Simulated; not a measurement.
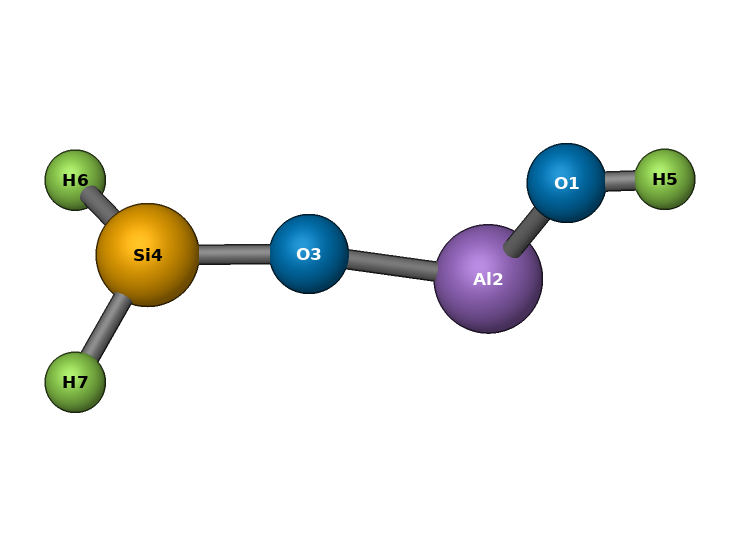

The questions are on Mulliken charges. Computed geometry: PBE0-D4/def2-TZVP optimisation. No frequency run is at hand to confirm it as a minimum. Level of theory: RKS PBE0-D4/def2-TZVP.

Which atom carries the highest charge (most positive or least negative)?

Answer. H5 (0.30 e).

And the lowest?

Answer. O1 (−0.53 e).

Give the Mulliken charges atom by atom.

```json
{"atom": "O1", "value (e)": "−0.53"}
{"atom": "Al2", "value (e)": "0.15"}
{"atom": "O3", "value (e)": "−0.23"}
{"atom": "Si4", "value (e)": "0.28"}
{"atom": "H5", "value (e)": "0.30"}
{"atom": "H6", "value (e)": "0.02"}
{"atom": "H7", "value (e)": "0.02"}
```

Mulliken values depend strongly on the basis set and can even reverse the polarity of a bond.

The PBE0-D4/def2-TZVP run behind this (7 atoms in its input) took 27 s (wall time) on 2 threads of AMD EPYC 7R43. The host was shared, and the program was a development build.
